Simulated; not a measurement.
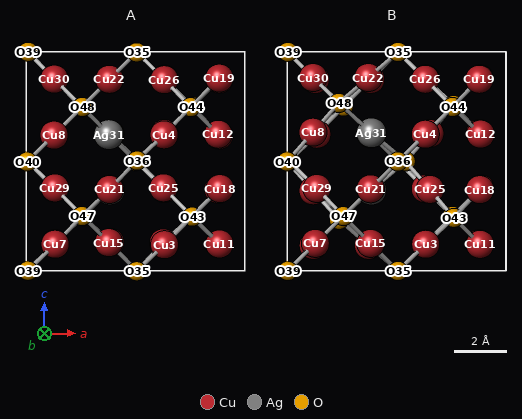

Two geometries of crystalline Cu$_{30}$Ag$_{2}$O$_{16}$ (a generated structure), drawn at one scale. One is the start of a relaxation, the other its converged end. The picture is a ball-and-stick view of the cell of the calculation (origin shifted), seen along the b axis.

All numbers below come from an electronic-structure code, DFT, PBEsol, PAW, plane waves. Settings: plane-wave cutoff 420 eV; k-point mesh 1 × 1 × 1; mesh shifted by (0.25, 0.25, 0.25); no spin polarisation; cell relaxed at fixed shape; force threshold 0.03 eV/Å; at most 80 steps.

Q: Which of the two is the end point?

A: Structure B is the relaxed one. Over 5 geometry steps the energy falls by 46.9 meV per atom. Largest force component: 5.7 eV/Å at the start, 0.0091 eV/Å at the end. Pressure: 1.22 GPa at the start and 0.01 GPa at the end. An O atom moves most relative to the cell: 0.36 Å along +a. Largest moves by element: O 0.36 Å, Cu 0.22 Å, Ag 0.11 Å. The drawn cell changes as follows: a = b = c 8.503 → 8.505 Å (0.0 %); the volume changes by +0.1 %. Among the contacts that change: Ag–O 1.807 → 2.070 Å, Ag–O 1.837 → 2.064 Å, Ag–O 1.863 → 2.070 Å, Cu–O 1.906 → 1.806 Å. Bond angles that change, for instance: Ag–O–Ag 112.1° → 99.6°, Cu–O–Cu 110.5° → 101.0°, Cu–O–Cu 107.8° → 117.1°. The space group stays P1 (No. 1).

Cost: a run of the calculation behind this (48 atoms in its input) took 5.8 s on one NVIDIA GB200 GPU, with 8 threads of Arm Neoverse V2. Launch command: `dft run in.yaml --threads 8 --pin off --max-ram 118750MiB --runs-dir r --events-out ev --progress --plain --backend cuda --devices 0, --max-vram 170GiB`. The host was shared, so the time is rough. The program was a development build.
